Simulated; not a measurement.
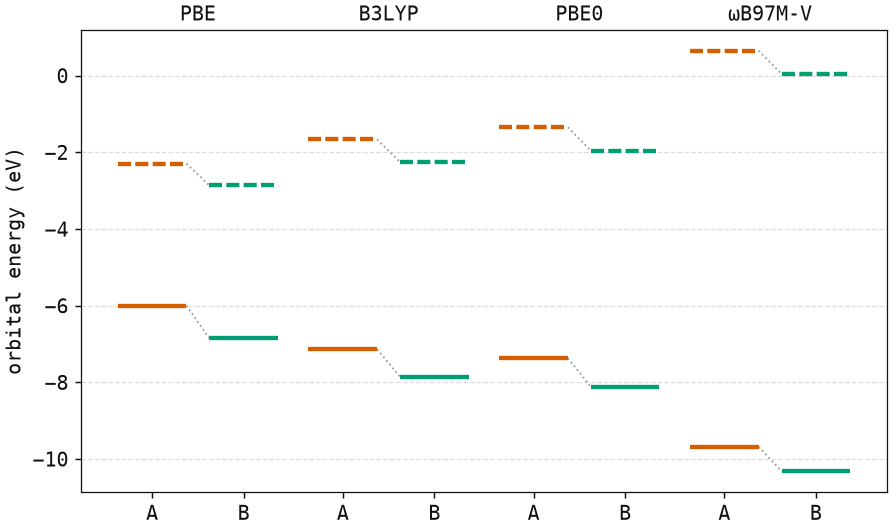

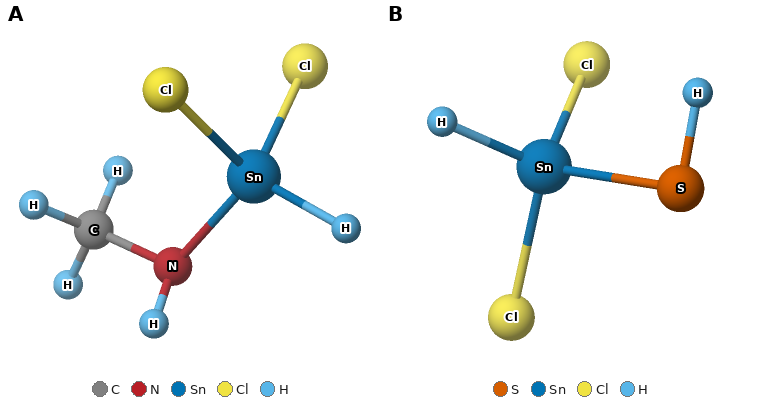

One change: A, CH₅Cl₂NSn (SMILES C[NH][SnH]([Cl])[Cl]), becomes B, SnH₂SCl₂ (SMILES [SH][SnH]([Cl])[Cl]). CH₄N (bound through N) on Sn is replaced by SH. HOMO (solid) and LUMO (dashed) computed in def2-TZVPP at PBE0-D4/def2-TZVP geometries, both minima by their frequencies, gas phase. Empty levels above zero depend strongly on the basis.

Question: What does the change do to HOMO and LUMO?

Answer: PBE: the HOMO falls by 0.85 eV, the LUMO falls by 0.57 eV, and the separation goes from 3.71 to 3.99 eV. B3LYP: the HOMO falls by 0.71 eV, the LUMO falls by 0.59 eV, and the separation goes from 5.47 to 5.60 eV. PBE0: the HOMO falls by 0.75 eV, the LUMO falls by 0.61 eV, and the separation goes from 6.02 to 6.16 eV. ωB97M-V: the HOMO falls by 0.63 eV, the LUMO falls by 0.60 eV, and the separation goes from 10.33 to 10.36 eV.

Question: Do the functionals agree on the effect?

Answer: They agree on the direction for both levels; the HOMO shift lies between −0.85 and −0.63 eV and the LUMO shift between −0.61 and −0.57 eV, while the separations themselves differ by up to 6.6 eV between functionals.

Note: core potentials past krypton; spin-orbit coupling is left out, and with Sn it can shift these values; one conformer of each flexible molecule.
